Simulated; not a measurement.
# Emission and its phonon sideband

A model of a colour centre with displaced harmonic modes; the modes are chosen for illustration and stand for no material. The left panel shows three vibrations and how strongly an electronic transition excites each, the right one the spectrum that follows, at 77 K, 150 K and 600 K. The transition without any vibration lies at 6.507 eV (dashed).

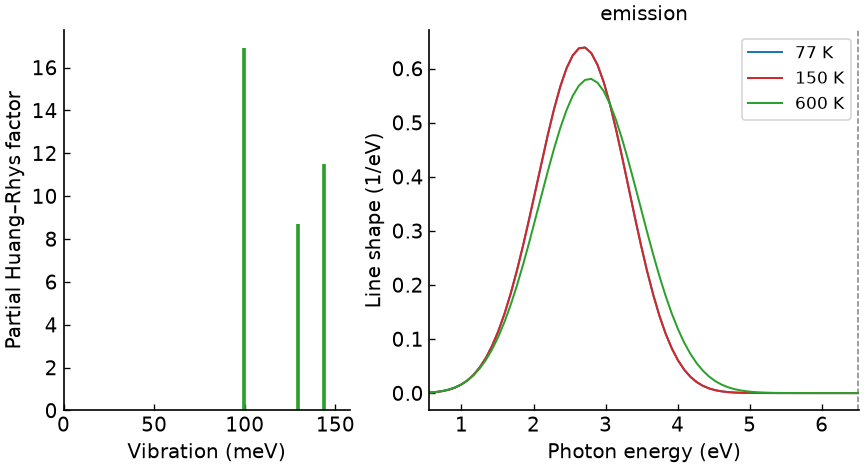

The Huang–Rhys factors add up to 37.12, the mean number of quanta that the transition leaves behind at low temperature. The mode at 99.6 meV carries the largest part of the relaxation energy, which is 4.46 eV in all. At absolute zero the zero-phonon line has a share exp(−37.12) = 7.6 × 10⁻¹⁷ of the line shape, before the factor of the photon energy that emission and absorption add, so the spectrum is all sideband. From 77 K to 600 K the emission's width at half height goes from 1462 to 1548 meV.

Values given without a source come from calculations.

Measured cost: 3.4 s on 1 thread of Arm Neoverse N1, shared host (sum-sidebands (post-processing)).
